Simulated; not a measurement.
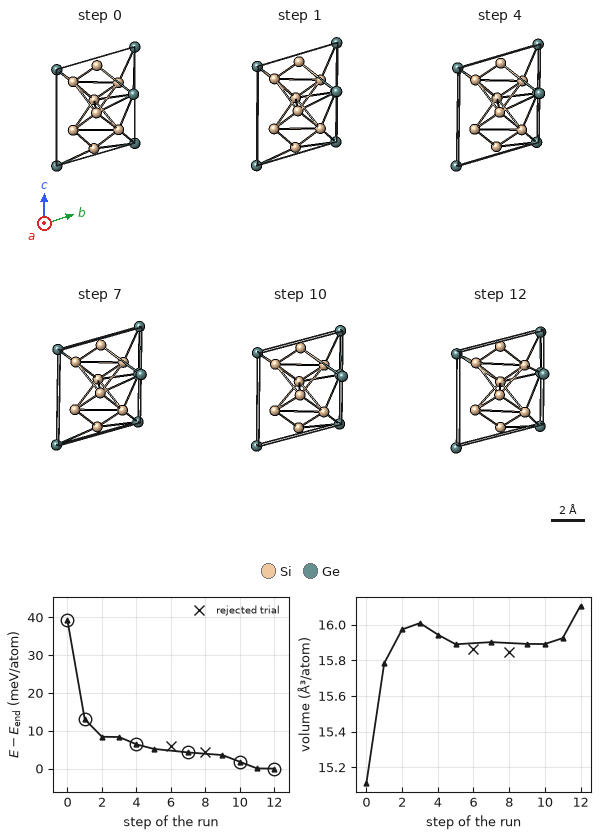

Frames of a relaxation of crystalline Si4Ge (a generated structure, set up in P1) (coarse preliminary run), marked on the history of the run. Style: ball-and-stick. Shown: the cell of the calculation, along the a axis.

Method: DFT PBE, scalar-relativistic, plane waves, PAW. (plane-wave cutoff 420 eV; k-point mesh 4 × 4 × 4; occupations gaussian; smearing width 0.2 eV; no spin polarisation; cell and atoms relaxed; force threshold 0.025 eV/Å; at most 60 steps)

> What happens along the run?

The run was cut off at its time limit before the relaxation converged, so the last structure is only a point on the way. Over 10 accepted moves (12 points after the start) the energy falls by 39.2 meV per atom. Largest force component: 0.75 eV/Å at the start, 0.22 eV/Å at the end. The pressure goes from 5.78 to 0.03 GPa. The line search rejected the trial steps at points 6, 8 of the run, counted from 0. The largest move relative to the cell is that of a Ge atom, 0.25 Å along [−2 −1 −3]. By element the largest moves are Ge 0.25 Å, Si 0.21 Å. The drawn cell changes as follows: a 5.207 → 5.267 Å (+1.2 %), b 5.058 → 5.403 Å (+6.8 %), c 6.320 → 6.166 Å (−2.4 %), α 73.6° → 74.4°, β 71.3° → 72.4°, γ 86.6° → 83.5°; the volume changes by +6.6 %. Among the contacts that change: Ge–Si 2.864 → 3.430 Å, Ge–Si 2.914 → 3.431 Å, Ge–Ge 3.141 → 2.660 Å, Ge–Si 2.912 → 3.249 Å. Among the angles between lasting bonds that change: Si–Ge–Si 177.1° → 168.4°, Si–Ge–Si 94.8° → 86.8°, Si–Ge–Si 84.4° → 91.3°. The space group stays P1 (No. 1). Cost: 5.9 min on 1 thread of Arm Neoverse V1, on a shared host, peak memory 0.45 GiB. From step 0 to 1: a Ge atom moves most (0.06 Å), volume +4.5 %, energy −26.1 meV per atom. From step 1 to 4: a Ge atom moves most (0.08 Å), volume +1.0 %, energy −6.6 meV per atom. From step 4 to 7: Si atoms move most (0.05 Å), volume −0.3 %, energy −2.1 meV per atom. From step 7 to 10: Ge atoms move most (0.07 Å), energy −2.5 meV per atom. From step 10 to 12: a Ge atom moves most (0.13 Å), volume +1.4 %, energy −1.8 meV per atom.
